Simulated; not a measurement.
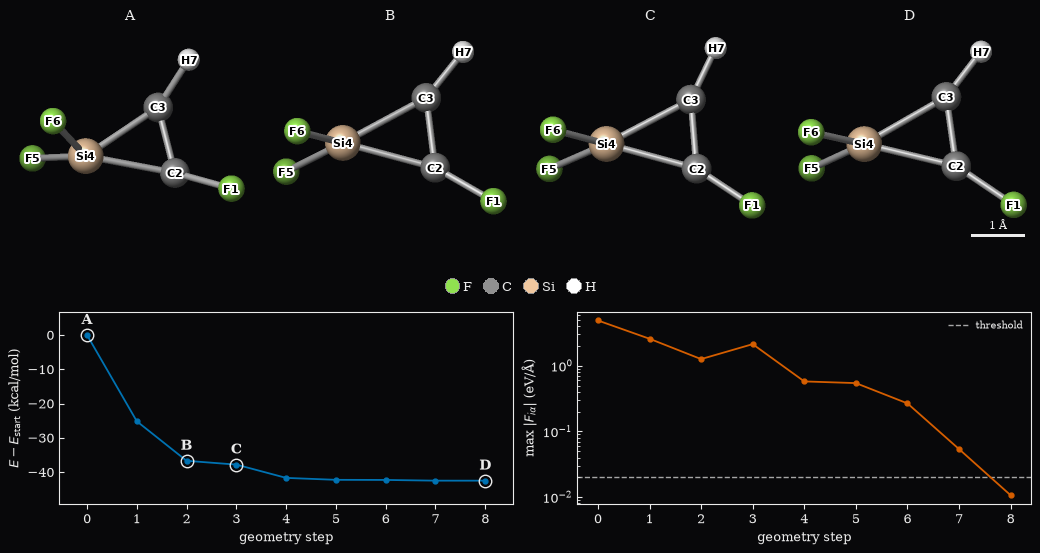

Frames of a relaxation of C2HF3Si, marked on the history of the run. The picture is a ball-and-stick view, seen face on.

The run was meant to prepare an end point of a later path (hydrogen shift) calculation, from a guessed geometry; whether the relaxed structure still is that end point isn't judged here.

Theory: RKS PBE-D4/def2-SVP.

Input file:
```yaml
crystal:
  periodic: [false, false, false]
  atoms:
    - { symbol: F, position_ang: [0.2759, -2.0266, 0.8449] }
    - { symbol: C, position_ang: [-0.0762, -1.065, -0.0919] }
    - { symbol: C, position_ang: [0.7657, -0.1346, -0.4633] }
    - { symbol: Si, position_ang: [-0.7733, 0.513, -0.044] }
    - { symbol: F, position_ang: [-1.3617, 1.1878, -1.394] }
    - { symbol: F, position_ang: [-0.5991, 1.5162, 1.1721] }
    - { symbol: H, position_ang: [1.8298, -0.0588, -0.0695] }
basis:
  gaussian: { orbitals: def2-SVP }
hamiltonian:
  xc: pbe
  dispersion: d4
relax:
  f_tol: 0.02
  max_steps: 50
```

Command:
```bash
dft run input.yaml --threads 2 --pin off --max-ram 3072MiB --backend cpu --events-out ev --progress --plain --runs-dir out
```

Describe the path.

After 8 geometry steps the energy has fallen by 42.5 kcal/mol. Largest force component: 4.9 eV/Å at the start, 0.011 eV/Å at the end. The largest move after the best rigid fit is that of F6, 0.47 Å. By element the largest moves are F 0.47 Å, H 0.45 Å, C 0.36 Å, Si 0.23 Å. Some distances before and after: C3–Si4 1.722 → 1.803 Å, C2–Si4 1.726 → 1.791 Å, F1–C2 1.388 → 1.324 Å, C2–C3 1.309 → 1.369 Å. Among the angles between lasting bonds that change: F1–C2–Si4 135.8° → 158.9°, Si4–C3–H7 136.6° → 157.2°, C3–Si4–F5 106.2° → 124.4°. From step 0 to 2: F and H atoms move most (0.36 Å), energy −36.7 kcal/mol. From step 2 to 3: H7 moves most (0.20 Å), energy −1.11 kcal/mol. From step 3 to 8: H7 moves most (0.14 Å), energy −4.68 kcal/mol.

Time and hardware: the PBE-D4/def2-SVP relaxation behind this (7 atoms in its input) needed 9.5 s of wall time on 2 threads of Intel Xeon Platinum 8488C (Sapphire Rapids), with a peak memory of 0.14 GiB. The host was shared, so the time is rough. The program was a development build.
